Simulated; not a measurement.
**Geometry relaxation, with input and output: AlF2**

The run: geometry relaxation of AlF2, multiplicity 2. Method and program: r2SCAN/def2-SVP, UKS.

Figures and captions count atoms from 1; the log counts them from 0 in places.

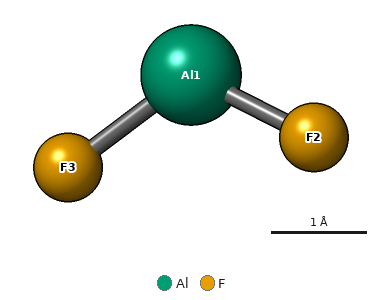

Fig. 1: The structure as given in the input (ball-and-stick view, seen at a tilt; atoms are numbered from 1 in the order of the input). Sticks mark near contacts.

Results in brief

```csv
quantity,value
outcome,converged
total energy,−441.869818 hartree
basis functions,46
largest force,0.001 eV/Å
⟨S²⟩,0.752
SCF solution under orbital rotations,stable
dipole moment,1.84 D
hardware,"1 thread of Arm Neoverse V1, 24 GiB of memory available, shared host"
wall time,17 s
peak memory,0.13 GiB
```

Input file
```yaml
crystal:
  periodic: [false, false, false]
  atoms:
    - symbol: Al
      position_ang: [-0.280600, 0.251400, -1.407900]
    - symbol: F
      position_ang: [-1.090500, -0.401900, -2.677800]
    - symbol: F
      position_ang: [0.509600, 1.669800, -1.660300]
basis:
  gaussian: {orbitals: def2-SVP}
magnetization: {spin_polarized: true, initial_magnetization: 1}
hamiltonian: {xc: r2scan}
relax: {}
```

Command:
```bash
dft run job.yaml --threads 1 --pin off --max-ram 3480MiB --events-out events.jsonl --progress --plain --runs-dir runs
```

Output
```
The last accepted step is kept in runs//last_step.txt (removed where the run ends without a failure and the disk answers)
Functional definition: r2SCAN
  name "r2SCAN"
  parameter k0 = 0.174
  parameter k1 = 0.065
  parameter a1 = 4.9479
  exchange = r2scan_x(k0 = k0, k1 = k1, a1 = a1)
  correlation = r2scan_c
489 factors; their error is unknown
mean field evaluation 1: about -12019.7277 eV, gradient 3.6e1 eV
mean field evaluation 2: about -12000.6200 eV, gradient 8.3e1 eV
mean field evaluation 4: about -12023.9040 eV, gradient 6.2e-1 eV
mean field evaluation 8: about -12023.9082 eV, gradient 1.7e-2 eV
mean field evaluation 16: about -12023.8745 eV, gradient 2.2e-5 eV
mean field -12023.87448121 eV, -441.8692371097 hartree, gradient 2.2e-5 eV, S^2 0.751615; 0 other end points of the search recorded, 0 dependent functions left out
the calculation of the forces begins
reference -12023.87449608 eV, -441.8692376559 hartree; 16, 15 occupied and 30, 31 virtual orbitals, 489 factors
relax step   1: F+E_penalty+E_count = -12023.87448121 eV  Δ(F+E_penalty+E_count) = +0.000e0 eV  max|allowed force component| = 5.847e-1 eV/Å  Δτ_max = 0.0000 Å  (30 SCF iters, accepted)
these checks for a lower state are left out or cut short: starts, cluster_reference, orbital_swaps, neighbouring_geometries, increment
489 factors; their error is unknown
mean field -12023.88509771 eV, -441.8696272587 hartree, gradient 7.8e-5 eV, S^2 0.751650; 0 other end points of the search recorded, 0 dependent functions left out
the calculation of the forces begins
reference -12023.88511254 eV, -441.8696278038 hartree; 16, 15 occupied and 30, 31 virtual orbitals, 489 factors
relax step   2: F+E_penalty+E_count = -12023.88509771 eV  Δ(F+E_penalty+E_count) = -1.062e-2 eV  max|allowed force component| = 3.253e-1 eV/Å  Δτ_max = 0.0110 Å  (28 SCF iters, accepted)
these checks for a lower state are left out or cut short: starts, cluster_reference, orbital_swaps, neighbouring_geometries, increment
489 factors; their error is unknown
mean field -12023.89023376 eV, -441.8698160050 hartree, gradient 7.3e-5 eV, S^2 0.751704; 0 other end points of the search recorded, 0 dependent functions left out
the calculation of the forces begins
reference -12023.89024858 eV, -441.8698165497 hartree; 16, 15 occupied and 30, 31 virtual orbitals, 489 factors
relax step   3: F+E_penalty+E_count = -12023.89023376 eV  Δ(F+E_penalty+E_count) = -5.136e-3 eV  max|allowed force component| = 1.461e-2 eV/Å  Δτ_max = 0.0193 Å  (30 SCF iters, accepted)
these checks for a lower state are left out or cut short: starts, cluster_reference, orbital_swaps, neighbouring_geometries, increment
489 factors; their error is unknown
mean field evaluation 32: about -12023.8903 eV, gradient 1.3e-4 eV
mean field -12023.89026996 eV, -441.8698173353 hartree, gradient 8.9e-6 eV, S^2 0.751701; 0 other end points of the search recorded, 0 dependent functions left out
the calculation of the forces begins
reference -12023.89028477 eV, -441.8698178796 hartree; 16, 15 occupied and 30, 31 virtual orbitals, 489 factors
relax step   4: F+E_penalty+E_count = -12023.89026996 eV  Δ(F+E_penalty+E_count) = -3.620e-5 eV  max|allowed force component| = 5.490e-4 eV/Å  Δτ_max = 0.0023 Å  (24 SCF iters, accepted)
```

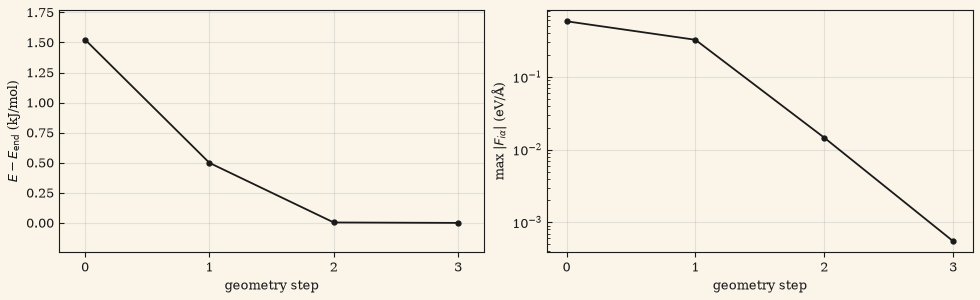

Fig. 2: Progress of the relaxation, step by step (the first geometry is step 0 here and step 1 in the log).

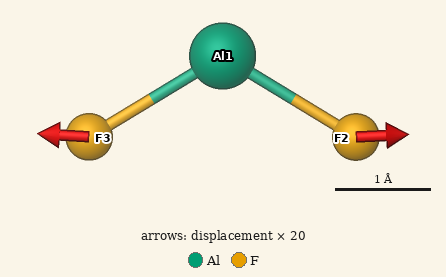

Fig. 3: The starting structure with the displacements as red arrows, magnified 20 times (ball-and-stick view, seen on its broad side). The two geometries are laid on each other by the best rigid fit. The largest moves after the best rigid fit, 0.028 Å, are those of F2 and F3. By element the largest moves are F 0.028 Å, Al 0.003 Å. Among the contacts that change: Al1–F2 1.642 → 1.664 Å. Over 3 geometry steps the energy falls by 1.52 kJ/mol. Largest force component: 0.58 eV/Å at the start, 0.00055 eV/Å at the end. (Atoms are counted from 1 in the order of the input.)

```
489 factors; their error is unknown
mean field -12023.89026996 eV, -441.8698173353 hartree, gradient 9.0e-6 eV, S^2 0.751701; 1 other end points of the search recorded, 0 dependent functions left out
the calculation of the forces begins
reference -12023.89028477 eV, -441.8698178796 hartree; 16, 15 occupied and 30, 31 virtual orbitals, 489 factors
Total energy: -12023.89028477 eV, -441.8698178796 hartree
Atom 0 at    -0.280359     0.253152    -1.410497 Å, force     0.000008    -0.000274     0.000549 eV/Å
Atom 1 at    -1.106548    -0.423331    -2.686759 Å, force     0.000014     0.000161    -0.000263 eV/Å
Atom 2 at     0.525408     1.689479    -1.648744 Å, force    -0.000022     0.000113    -0.000286 eV/Å
Dipole moment:     0.004612    -0.171579     0.341990 e Å
```

Trajectory as extended XYZ (Å, eV, eV/Å), 4 frames, from step=1 to step=4
```
3
Properties=species:S:1:pos:R:3:forces:R:3 step=1 energy=-12023.87448
Al   -0.2806    0.2514   -1.4079    0.0302  -0.2565   0.5836
F    -1.0905   -0.4019   -2.6778   -0.3720  -0.3282  -0.5295
F     0.5096    1.6698   -1.6603    0.3418   0.5847  -0.0541
3
Properties=species:S:1:pos:R:3:forces:R:3 step=2 energy=-12023.88510
Al   -0.2805    0.2515   -1.4078    0.0168  -0.1377   0.3151
F    -1.0967   -0.4100   -2.6818   -0.2089  -0.1876  -0.2910
F     0.5157    1.6777   -1.6563    0.1921   0.3253  -0.0241
3
Properties=species:S:1:pos:R:3:forces:R:3 step=3 energy=-12023.89023
Al   -0.2804    0.2542   -1.4125    0.0001  -0.0075   0.0146
F    -1.1076   -0.4253   -2.6864    0.0020   0.0064  -0.0059
F     0.5265    1.6904   -1.6470   -0.0022   0.0010  -0.0087
3
Properties=species:S:1:pos:R:3:forces:R:3 step=4 energy=-12023.89027
Al   -0.2804    0.2532   -1.4105    0.0000  -0.0003   0.0005
F    -1.1065   -0.4233   -2.6868    0.0000   0.0002  -0.0003
F     0.5254    1.6895   -1.6487    0.0000   0.0001  -0.0003
```

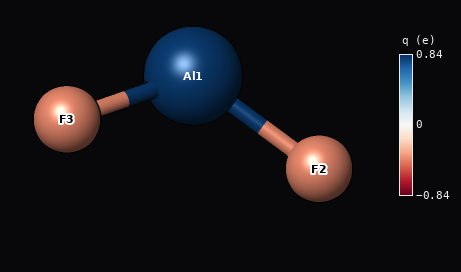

Fig. 4: Mulliken charges, as the colour of each atom (ball-and-stick view, seen at a tilt; atoms are numbered from 1 in the order of the input). By element: Al +0.80 and F −0.40 e.
